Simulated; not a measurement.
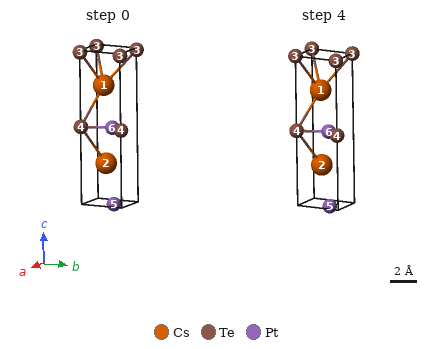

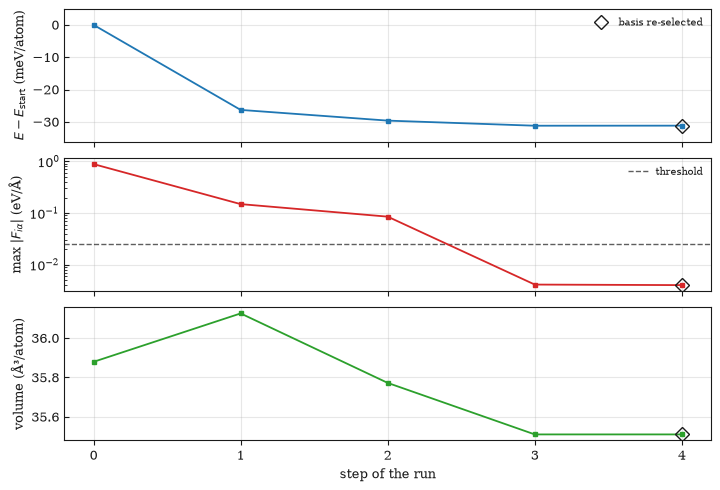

First and last geometry of a relaxation of a crystal of CsTePt (a generated structure, set up in P1) (coarse preliminary run), with the history of the run. A ball-and-stick model of the cell of the calculation, reduced to other axes, seen slightly off an axis. Lengths and directions refer to the drawn axes.

Computed with DFT PBE, scalar-relativistic, plane waves, PAW. Settings: plane-wave cutoff 420 eV; k-point mesh 6 × 6 × 2; occupations gaussian; smearing width 0.2 eV; no spin polarisation; cell and atoms relaxed; force threshold 0.025 eV/Å; at most 60 steps.

> Read the history and describe the run.

It converged. The largest move relative to the cell is that of Te3, 0.15 Å along [1 0 2]. Largest moves by element: Te 0.15 Å, Cs 0.11 Å, Pt 0.07 Å. Cell: a 4.414 → 4.471 Å (+1.3 %), b 4.519 → 4.586 Å (+1.5 %), c 12.291 → 11.893 Å (−3.2 %), α 87.8° → 89.7°, β 87.7° → 89.7°, γ 61.5° → 60.9°. Volume −1.0 %. Near-neighbour distances that change, for instance: Cs2–Te3 4.277 → 3.968 Å, Cs1–Te4 4.168 → 3.969 Å, Cs1–Te3 3.759 → 3.946 Å, Te4–Pt6 2.490 → 2.623 Å. Bond angles that change, for instance: Te3–Cs2–Te4 147.7° → 142.0°, Te3–Cs2–Te4 102.9° → 97.4°, Te3–Cs2–Te4 101.7° → 96.5°. The space group stays P1 (No. 1). After 3 accepted moves (4 points after the start) the energy has fallen by 31.2 meV per atom. The largest force component goes from 0.89 to 0.004 eV/Å. Pressure: 0.81 GPa at the start and −0.02 GPa at the end. The SCF was repeated once at an unchanged geometry on a basis and grid sized afresh for the cell, which shifted the energy by less than 0.05 meV per atom at most.

Timing: the PBE cell relaxation behind this (6 atoms in its input) took 90 s of wall time on one thread of AMD EPYC 9R45 (Zen 5), with a peak memory of 0.69 GiB. Launch command: `dft run input.yaml --threads 1 --pin off --max-ram 3072MiB --backend cpu --events-out ev --progress --plain --runs-dir out`. The host was shared with other jobs. The program was a development build.
